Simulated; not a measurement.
# Converging the field response of a Li2O (111) film, part 3 of 3

Aim: a convergence study of the equivalent conductor thickness of a Li2O (111) film, with the cost of each setting.

Plane-wave DFT, PBE, built-in PAW (the session's first sound run).

So far, equivalent conductor thickness p/(ε₀AE) (Å): step 2 (single point, setting first choice, PBE) 6.68; step 17 (single point, box 24.7 Å (run 6), PBE) 6.68; step 18 (single point, box 24.7 Å (run 7), PBE) 6.68; step 19 (LDA) 6.63; step 20 (r2SCAN) 6.44.

**21. Run, box 24.7 Å (run 9)**

This step: plane-wave DFT, PBE, norm-conserving.

Input file input.yaml:

```yaml
crystal:
  lattice:
    - [3.26683333, 0.0, 0.0]
    - [-1.63341666, 2.82916065, 0.0]
    - [0.0, 0.0, 24.6683956091]
  atoms:
    - { symbol: Li, position: [0.66666667, 0.33333333, 0.3648392925] }
    - { symbol: O, position: [0.33333333, 0.66666667, 0.391871434] }
    - { symbol: Li, position: [0.0, 0.0, 0.4189035755] }
    - { symbol: Li, position: [0.33333333, 0.66666667, 0.4729678585] }
    - { symbol: O, position: [0.0, 0.0, 0.5] }
    - { symbol: Li, position: [0.66666667, 0.33333333, 0.5270321415] }
    - { symbol: Li, position: [0.0, 0.0, 0.5810964245] }
    - { symbol: O, position: [0.66666667, 0.33333333, 0.608128566] }
    - { symbol: Li, position: [0.33333333, 0.66666667, 0.6351607075] }
kpoints:
  mp_grid: { grid: [12, 12, 1] }
hamiltonian:
  xc: pbe
  pseudopotentials: { kind: nc }
scf:
  occupations: { method: fixed }
  convergence: { dr2_threshold: 1.0e-10 }
efield:
  axis: 3
  dipole_correction: true
  ramp_position: 0.97
  ramp_width: 0.06
  amplitude: 0.1
output:
  write_potential: true
  write_density: true
  volumetric_format: npy
```

Started as:

```bash
$ dft run input.yaml --threads 2 --pin off --max-ram 3072MiB --backend cpu --events-out ev --progress --plain --runs-dir out
```

Numbers of over 12 decimals in the logs are rounded to 6 here.

What it wrote:

```text
[...]
Crystal: 9 atoms, lattice volume = 227.995 Å³
Basis set: ecut = 1240 eV, 22629 PW (Γ)
Bands: 27, of which v1, the nominal top of the filled ones, is band 18 counted from 1 (17 counted from 0)
Symmetry: 6 space group operations
k-points: 19 of 144 (time reversal used)
[...]
k-point 0: bands = [... 14 lower, -1.7225, -1.7225, -1.5473, -1.5473, 0.8863, 1.3970, 1.9688, 3.0094, ... 5 higher]
  k-point 1: bands = [... 14 lower, -1.8287, -1.7716, -1.6934, -1.5834, 1.0056, 1.5137, 2.0969, 3.1342, ... 5 higher]
  k-point 2: bands = [... 14 lower, -2.0951, -1.9063, -1.8975, -1.6837, 1.3574, 1.8578, 2.4787, 3.5065, ... 5 higher]
  k-point 18: bands = [... 14 lower, -2.7726, -2.5536, -2.3747, -2.2175, 5.6271, 5.7687, 5.9319, 6.2547, ... 5 higher]
[key lines of the parts left out:]
SCF converged after 14 iterations
Free energy (F): -2582.527631 eV
Fermi energy:    -1.547335 eV
Dipole field:    D = 0.027010 V/Å  (p = 0.034033 e·Å, saw-weighted, corrected)
```

Wall time 35 s (2 threads of Arm Neoverse V2, shared host); peak memory 1.1 GiB.

The dipole corresponds to a conductor 6.663 Å thick, -0.18 % from the first choice, at 4.6 times its CPU time.

**22. Single point, box 24.7 Å (run 8)**

This step: plane-wave DFT, PBE, JTH PAW.

Edit input.yaml of step 21 so:

```diff
@@ -19,3 +19,3 @@
   xc: pbe
-  pseudopotentials: { kind: nc }
+  pseudopotentials: { kind: paw, source: jth }
 scf:
```

What it wrote:

```text
[...]
k-point 0: bands = [... 14 lower, -1.6770, -1.6770, -1.5010, -1.5010, 0.9255, 1.4349, 2.0090, 3.0490, ... 5 higher]
  k-point 1: bands = [... 14 lower, -1.7836, -1.7267, -1.6482, -1.5374, 1.0448, 1.5515, 2.1372, 3.1738, ... 5 higher]
  k-point 2: bands = [... 14 lower, -2.0516, -1.8626, -1.8535, -1.6387, 1.3965, 1.8955, 2.5190, 3.5461, ... 5 higher]
  k-point 18: bands = [... 14 lower, -2.7341, -2.5155, -2.3341, -2.1775, 5.6682, 5.8104, 5.9751, 6.2977, ... 5 higher]
[key lines of the parts left out:]
SCF converged after 14 iterations
Free energy (F): -2938.883816 eV
Fermi energy:    -1.501026 eV
Dipole field:    D = 0.027065 V/Å  (p = 0.034101 e·Å, saw-weighted, corrected)
```

Run time: 46 s. Hardware: 2 threads; peak memory 1.4 GiB.

The dipole corresponds to a conductor 6.676 Å thick, +0.02 % from the first choice, at 6.1 times its CPU time.

**23. Comparing the runs**

Times are for 2 threads of Arm Neoverse V2, shared host. The series side by side:

| no. | setting | equivalent conductor thickness p/(ε₀AE) (Å) | time | memory (GiB) |
| --- | --- | --- | --- | --- |
| 1 | first choice | 6.675 | 7.6 s | 0.43 |
| 2 | cutoff 250 eV | 6.728 | 3.8 s | 0.31 |
| 3 | cutoff 330 eV | 6.677 | 6.3 s | 0.36 |
| 4 | cutoff 600 eV | 6.675 | 12 s | 0.56 |
| 5 | mesh 1x1 | 8.401 | 0.71 s | 0.29 |
| 6 | mesh 2x2 | 7.082 | 0.83 s | 0.34 |
| 7 | mesh 6x6 | 6.675 | 2.8 s | 0.37 |
| 8 | mesh 24x24 | 6.675 | 23 s | 0.66 |
| 9 | vacuum 10 Å | 6.658 | 4.9 s | 0.36 |
| 10 | vacuum 14 Å | 6.675 | 6.2 s | 0.40 |
| 11 | vacuum 26 Å | 6.675 | 9.4 s | 0.49 |
| 12 | field 0.005 V/Å | 6.654 | 7.5 s | 0.43 |
| 13 | field 0.03 V/Å | 6.673 | 7.5 s | 0.43 |
| 14 | field 0.3 V/Å | 6.697 | 7.8 s | 0.43 |
| 15 | SCF threshold 1e-04 eV | 6.714 | 6.8 s | 0.43 |
| 16 | SCF threshold 1e-06 eV | 6.676 | 6.7 s | 0.43 |
| 17 | SCF threshold 1e-08 eV | 6.678 | 6.9 s | 0.43 |
| 18 | LDA, built-in PAW (420 eV) | 6.625 | 7.2 s | 0.42 |
| 19 | r2SCAN, built-in PAW (500 eV) | 6.439 | 18 s | 0.76 |
| 20 | PBE, norm-conserving (1240 eV) | 6.663 | 35 s | 1.1 |
| 21 | PBE, JTH PAW (1380 eV) | 6.676 | 46 s | 1.4 |

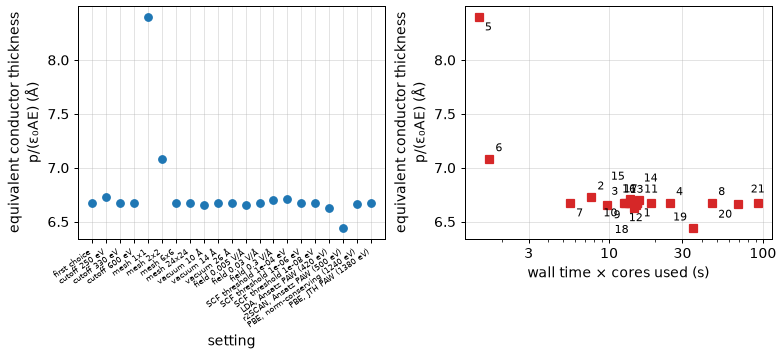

The series as plots; the last panel sets the first result against cost, with the runs numbered as in the table.

**24. Results**

* equivalent conductor thickness, first choice: 6.675 Å
* equivalent conductor thickness, cutoff 600 eV: 6.675 Å
* equivalent conductor thickness, mesh 1x1: 8.401 Å
* equivalent conductor thickness, mesh 2x2: 7.082 Å
* equivalent conductor thickness, vacuum 26 Å: 6.675 Å
* equivalent conductor thickness, LDA, built-in PAW (420 eV): 6.625 Å
* equivalent conductor thickness, r2SCAN, built-in PAW (500 eV): 6.439 Å

**Reading.** The first choice gives 6.68 Å. Numerical settings off by more than 1 % against it: mesh 1x1 (+25.9 %) and mesh 2x2 (+6.1 %). The cheapest single change that stays within 0.5 % is mesh 6x6, at 35 % of the CPU time. Functionals and files move it by -0.7 % (LDA, built-in PAW (420 eV)), -3.5 % (r2SCAN, built-in PAW (500 eV)), -0.2 % (PBE, norm-conserving (1240 eV)) and under 0.1 % (PBE, JTH PAW (1380 eV)). The film is symmetric and its atoms are held, so the dipole is the electronic response to the field alone. Times of a few seconds on a shared host rank the settings only roughly. In 1 run of the series (vacuum 10 Å) the program warns that electrons reach the sawtooth's ramp, which makes dipole and work function less sure.

[Logs are printed without paths, hosts, clocks, repeated set-up lines and the standing remarks that a program may print on its own settings, such as how far it seeks lower states.]

[Hosts, paths, dates, database ids (printed as entryN), source tags and the programs' standing remarks are cut or masked in the printed files.]

[Maps of the electrostatic potential energy from the program leave out the sawtooth potential of an applied field or a dipole correction, so their vacuum need not be flat; planar profiles and work functions include it.]
